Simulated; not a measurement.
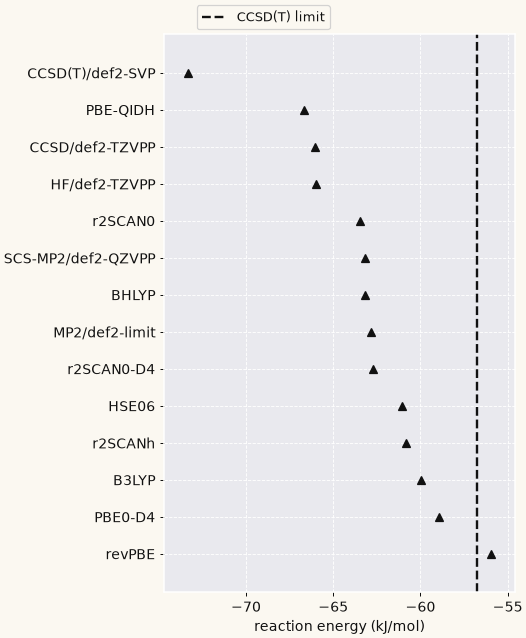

Electronic reaction energy of AlSnSiH₇O ([AlH2][O][SnH2][SiH3]) + GaBH₄ ([BH2][GaH2]) → BSnSiH₇ ([BH2][SnH2][SiH3]) + GaAlH₄O ([AlH2][O][GaH2]) (SMILES in brackets) at several levels (functionals in def2-TZVPP unless a basis is named), isolated molecules at PBE0-D4 triple-zeta geometries, minima by their frequencies, no zero-point or thermal terms. The line is frozen-core CCSD(T) at the basis limit (MP2 extrapolated from triple and quadruple zeta, plus CCSD(T) less MP2 in a smaller set). PBE-QIDH holds a correlation term that converges slowly with the basis, so part of the distance to the limit is basis error. No dispersion term is added to PBE-QIDH, r2SCAN0, BHLYP, HSE06, r2SCANh, B3LYP and revPBE. The distance of CCSD(T)/def2-SVP, CCSD/def2-TZVPP and SCS-MP2/def2-QZVPP to the limit includes basis error. Core potentials past Kr. The limit lies 8.7 kJ/mol from CCSD(T)/def2-TZVPP, so the line itself is uncertain by a part of that.

What range do the values span, the line included?

From −73.3 kJ/mol (CCSD(T)/def2-SVP) to −56.0 kJ/mol (revPBE).

Give the values.

| level | kJ/mol | less CCSD(T) limit |
| --- | --- | --- |
| CCSD(T)/def2-SVP | −73.3 | −16.6 |
| PBE-QIDH | −66.7 | −9.9 |
| CCSD/def2-TZVPP | −66.0 | −9.3 |
| HF/def2-TZVPP | −66.0 | −9.3 |
| r2SCAN0 | −63.4 | −6.7 |
| SCS-MP2/def2-QZVPP | −63.2 | −6.4 |
| BHLYP | −63.2 | −6.4 |
| MP2/def2-limit | −62.8 | −6.1 |
| r2SCAN0-D4 | −62.7 | −6.0 |
| HSE06 | −61.0 | −4.3 |
| r2SCANh | −60.8 | −4.1 |
| B3LYP | −60.0 | −3.2 |
| PBE0-D4 | −59.0 | −2.2 |
| revPBE | −56.0 | 0.8 |
| CCSD(T) limit | −56.7 | 0.0 |

Known limits of this run: no scalar relativity up to krypton; outer-core shells are correlated without core-valence functions, which makes the correlated values less sure; spin-orbit coupling is left out, and with Sn it can shift these values; one conformer of each flexible molecule.
